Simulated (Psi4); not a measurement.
# CHBr2F (dibromofluoromethane): M06-L/6-31G(d) (spherical functions)

What is the vertical ionisation energy of CHBr2F (dibromofluoromethane) at M06-L/6-31G* (spherical functions)? 

Program for the calculation: Psi4 1.11.

### Step 1. The molecule

The species is CHBr2F (5 atoms), meant as a singlet with charge 0. SMILES: `FC(Br)Br`. The shape is that of a PBE0-D4/def2-TZVP optimisation.

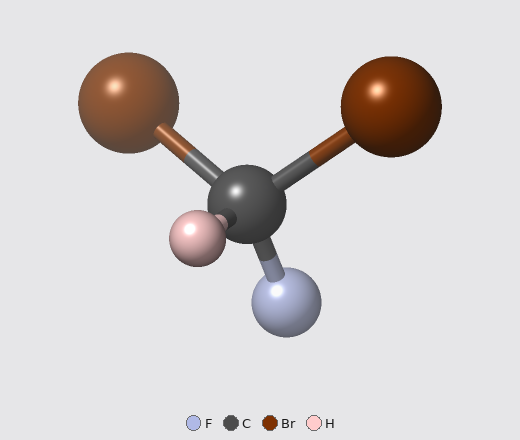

Viewed from a chosen angle; fluorine light blue, carbon dark grey, bromine brown, hydrogen pink.

### Step 2. Energy and gradient at M06-L/6-31G(d) (spherical functions)

Input file chbr2f.xyz:

```xyz
5
CHBr2F
F     -0.600920    -0.184840     1.263390
C     -0.045380     0.120690     0.085480
Br     1.772910    -0.516240     0.041810
Br    -1.107080    -0.618300    -1.342960
H     -0.019530     1.198700    -0.047720
```

Input file chbr2f_ase.py:

```python
import numpy as np
from ase.calculators.psi4 import Psi4
from ase.io import read

mol = read('chbr2f.xyz')
calc = Psi4(atoms=mol, method='m06-l', basis='6-31G*', memory='2200MB', num_threads=1, charge=0, multiplicity=1, label='chbr2f')
calc.psi4.set_options({'puream': True, 'e_convergence': 1e-09, 'd_convergence': 1e-08, 'scf_type': 'pk', 'dft_radial_points': 99, 'dft_spherical_points': 590})
mol.calc = calc

forces = mol.get_forces()
print(f'energy: {mol.get_potential_energy():.6f} eV')
print('forces / eV A^-1')
print(np.round(forces, 5))
```

Command:

```sh
python chbr2f_ase.py
```

chbr2f.dat, shortened:

```text
[...]
  Running in c1 symmetry.
[...]
  Nuclear repulsion =  483.601908920114113
[...]
  Multiplicity = 1
[...]
  Nalpha       = 43
  Nbeta        = 43
[...]
    Number of basis functions: 94
[...]
   @RKS iter   1: -5285.41973605001294   -2.42870e+00   2.22690e-02 ADIIS/DIIS
[...]
   @RKS iter  12: -5285.99951156872157    9.09495e-13   2.61763e-09 DIIS
[...]
    Orbital Energies [Eh]
    ---------------------
    Doubly Occupied:
       1A   -482.125262     2A   -482.125256     3A    -62.421191
       4A    -62.421182     5A    -56.131265     6A    -56.131260
       7A    -56.126856     8A    -56.126854     9A    -56.126803
      10A    -56.126802    11A    -24.553321    12A    -10.242964
      13A     -8.736043    14A     -8.736043    15A     -6.510699
      16A     -6.510698    17A     -6.494622    18A     -6.494622
      19A     -6.494441    20A     -6.494440    21A     -2.560194
      22A     -2.560169    23A     -2.556739    24A     -2.556710
      25A     -2.556584    26A     -2.556566    27A     -2.544368
      28A     -2.544367    29A     -2.544366    30A     -2.544365
      31A     -1.239795    32A     -0.813176    33A     -0.747407
      34A     -0.632842    35A     -0.520453    36A     -0.474500
[...]
  @RKS Final Energy: -5285.99951156872157
   => Energetics <=
    Nuclear Repulsion Energy =            483.6019089201141128
    One-Electron Energy =               -8319.0194966001363355
    Two-Electron Energy =                2748.1410542012740734
    DFT Exchange-Correlation Energy =    -198.7229780899743048
    Empirical Dispersion Energy =           0.0000000000000000
    VV10 Nonlocal Energy =                  0.0000000000000000
    Total Energy =                      -5285.9995115687215730
[...]
 Multipole Moments:
 ------------------------------------------------------------------------------------
     Multipole            Electronic (a.u.)      Nuclear  (a.u.)        Total (a.u.)
 ------------------------------------------------------------------------------------
 L = 1.  Multiply by 2.5417464519 to convert [e a0] to [Debye]
 Dipole X            :          1.4925222           -1.4596816            0.0328406
 Dipole Y            :         -2.3892262            2.8311888            0.4419627
 Dipole Z            :         -2.9280172            2.8271275           -0.1008896
 Magnitude           :                                                    0.4545198
[...]
  -Total Gradient:
     Atom            X                  Y                   Z
    ------   -----------------  -----------------  -----------------
       1        0.002469737491     0.000723620523    -0.005189531610
       2       -0.000079747430    -0.002172055945     0.000323721897
       3       -0.007900144403     0.002292871041    -0.000424005890
       4        0.005119360459     0.002754102515     0.005836246497
       5        0.000255797861    -0.003423771927    -0.000278550226
[...]
```

On the terminal:

```text
energy: -143839.373234 eV
forces / eV A^-1
[[-0.127   -0.03721  0.26686]
 [ 0.0041   0.11169 -0.01665]
 [ 0.40624 -0.1179   0.0218 ]
 [-0.26325 -0.14162 -0.30011]
 [-0.01315  0.17606  0.01432]]
```

Wall time 23 s (1 thread of Intel Xeon 6975P-C (Granite Rapids), shared host); peak memory 1 GiB.

### Step 3. The doublet cation, same level

Input file input.json:

```json
{
 "schema_name": "qcschema_input",
 "schema_version": 1,
 "molecule": {
  "schema_name": "qcschema_molecule",
  "schema_version": 2,
  "symbols": ["F", "C", "Br", "Br", "H"],
  "geometry": [-1.13557422, -0.34929698, 2.38746109, -0.08575577, 0.22807105, 0.16153379, 3.35031434, -0.97555221, 0.07900945, -2.092078, -1.16841766, -2.5378266, -0.03690635, 2.26521471, -0.09017773],
  "molecular_charge": 1,
  "molecular_multiplicity": 2,
  "fix_symmetry": "c1"
 },
 "driver": "gradient",
 "model": {
  "method": "m06-l",
  "basis": "6-31G*"
 },
 "keywords": {
  "reference": "uks",
  "puream": true,
  "e_convergence": 1e-09,
  "d_convergence": 1e-08,
  "scf_type": "pk",
  "dft_radial_points": 99,
  "dft_spherical_points": 590,
  "maxiter": 100
 }
}
```

Command:

```sh
psi4 --qcschema input.json -n 1 --memory 2200MB
```

stdout, shortened:

```text
[...]
  Running in c1 symmetry.
[...]
  Nuclear repulsion =  483.601909104959361
[...]
  Multiplicity = 2
[...]
  Nalpha       = 43
  Nbeta        = 42
[...]
    Number of basis functions: 94
[...]
   @UKS iter   1: -5285.14809654921737   -2.15705e+00   2.16280e-02 DIIS/ADIIS
[...]
   @UKS iter  15: -5285.62683701132573   -1.18234e-11   7.90191e-09 DIIS
[...]
   @S^2 Observed:                7.541110267E-01
[...]
  @UKS Final Energy: -5285.62683701132573
   => Energetics <=
    Nuclear Repulsion Energy =            483.6019091049593612
    One-Electron Energy =               -8297.2149824218395224
    Two-Electron Energy =                2726.3817779166865876
    DFT Exchange-Correlation Energy =    -198.3955416111325007
    Empirical Dispersion Energy =           0.0000000000000000
    VV10 Nonlocal Energy =                  0.0000000000000000
    Total Energy =                      -5285.6268370113257333
[...]
 Multipole Moments:
 ------------------------------------------------------------------------------------
     Multipole            Electronic (a.u.)      Nuclear  (a.u.)        Total (a.u.)
 ------------------------------------------------------------------------------------
 L = 1.  Multiply by 2.5417464519 to convert [e a0] to [Debye]
 Dipole X            :          1.5765394           -1.4596816            0.1168578
 Dipole Y            :         -2.3590706            2.8311888            0.4721182
 Dipole Z            :         -3.1049591            2.8271275           -0.2778316
 Magnitude           :                                                    0.5601265
[...]
  -Total Gradient:
     Atom            X                  Y                   Z
    ------   -----------------  -----------------  -----------------
       1       -0.004770879816     0.000260610877     0.009903288123
       2        0.014262822905    -0.016118930447    -0.028477060327
       3       -0.002028805913     0.010043164119     0.010032794446
       4       -0.007142246540     0.009861742696     0.007574242030
       5       -0.000441280468    -0.003882460500     0.001205024276
[...]
```

The result, in JSON:

```text
{
 "driver": "gradient",
 "model": {
  "method": "m06-l",
  "basis": "6-31G*"
 },
 "success": true,
 "return_result": [-0.004770879815991613, 0.00026061087655847304, 0.00990328812334873, 0.014262822905299552, -0.016118930447361013, -0.028477060327280757, -0.0020288059132609337, 0.010043164118668513, 0.010032794446187342, -0.007142246539994859, 0.009861742695954537, 0.0075742420304587554, -0.00044128046753070735, -0.003882460500028717, 0.0012050242762290664],
 "properties": {
  "calcinfo_nbasis": 94,
  "calcinfo_nmo": 94,
  "calcinfo_nalpha": 43,
  "calcinfo_nbeta": 42,
  "calcinfo_natom": 5,
  "nuclear_repulsion_energy": 483.60190910495936,
  "return_energy": -5285.626837011326,
  "return_gradient": [-0.004770879815991613, 0.00026061087655847304, 0.00990328812334873, 0.014262822905299552, -0.016118930447361013, -0.028477060327280757, -0.0020288059132609337, 0.010043164118668513, 0.010032794446187342, -0.007142246539994859, 0.009861742695954537, 0.0075742420304587554, -0.00044128046753070735, -0.003882460500028717, 0.0012050242762290664],
  "scf_one_electron_energy": -8297.21498242184,
  "scf_two_electron_energy": 2726.3817779166866,
  "scf_xc_energy": -198.3955416111325,
  "scf_dipole_moment": [0.11685775828640921, 0.4721181792052751, -0.27783159695914295],
  "scf_total_energy": -5285.626837011326,
  "scf_total_gradient": [-0.004770879815991613, 0.00026061087655847304, 0.00990328812334873, 0.014262822905299552, -0.016118930447361013, -0.028477060327280757, -0.0020288059132609337, 0.010043164118668513, 0.010032794446187342, -0.007142246539994859, 0.009861742695954537, 0.0075742420304587554, -0.00044128046753070735, -0.003882460500028717, 0.0012050242762290664],
  "scf_iterations": 15
 }
}
```

Run time: 35 s. Hardware: 1 thread of Intel Xeon 6975P-C (Granite Rapids), shared host; peak memory 1 GiB.

### Step 4. Outcome

At M06-L/6-31G* (spherical functions):

| quantity | value |
| --- | --- |
| singlet CHBr2F: total energy | -5285.99951 Eh |
| singlet CHBr2F: dipole moment | 1.16 D |
| singlet CHBr2F: HOMO energy | -7.19 eV |
| singlet CHBr2F: LUMO energy | -1.83 eV |
| singlet CHBr2F: HOMO–LUMO gap | 5.36 eV |
| singlet CHBr2F: largest force on an atom | 0.424 eV/Å |
| doublet cation: total energy | -5285.62684 Eh |
| doublet cation: HOMO energy (highest over α and β) | -13.74 eV |
| doublet cation: LUMO energy (lowest over α and β) | -13.20 eV |
| doublet cation: ⟨S²⟩ | 0.754 |
| doublet cation: largest force on an atom | 1.836 eV/Å |
| vertical ionisation energy (to the doublet cation) | 10.141 eV |

What this shows: Removing an electron at fixed nuclei costs 10.14 eV (234 kcal/mol). The largest force (singlet CHBr2F) is 0.42 eV/Å: the shape isn't a stationary point for this species at this level. The negative HOMO energy of the first species, 7.19 eV, lies 2.95 eV below that difference.
